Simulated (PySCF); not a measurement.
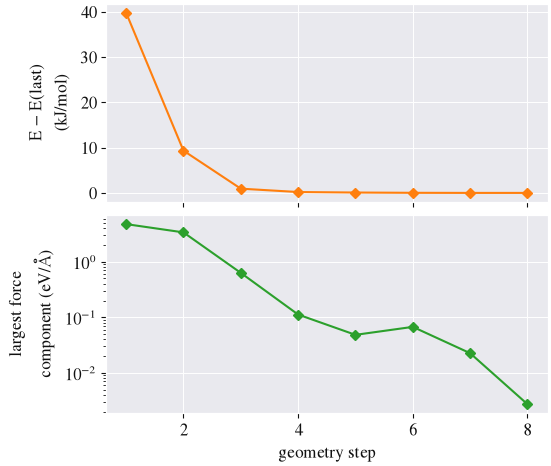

History of a geometry optimisation. The start has point group C2v, which is kept. A held symmetry can leave a saddle point.

OsOI2 molecule; RKS-based PBE0, Os def2-SVP with ECP60, O def2-SVP, I def2-SVP with ECP28; non-relativistic Hamiltonian with scalar-relativistic core potentials; density fitting in PySCF.

Question: How did the optimisation end?

Answer: The optimisation met its thresholds at geometry 8, counting the start as the first. The energy fell by about 40 kJ/mol from the first step to the last. The largest force component goes from about 4.8 eV/Å at the start to 2.7 × 10⁻³ eV/Å at the end.

Question: By which step was nine tenths of the energy gained?

Answer: By step 3 of 8.

Timing: the PySCF run behind this (4 atoms in its input) took 21 s of wall time on 4 threads (processor not recorded).
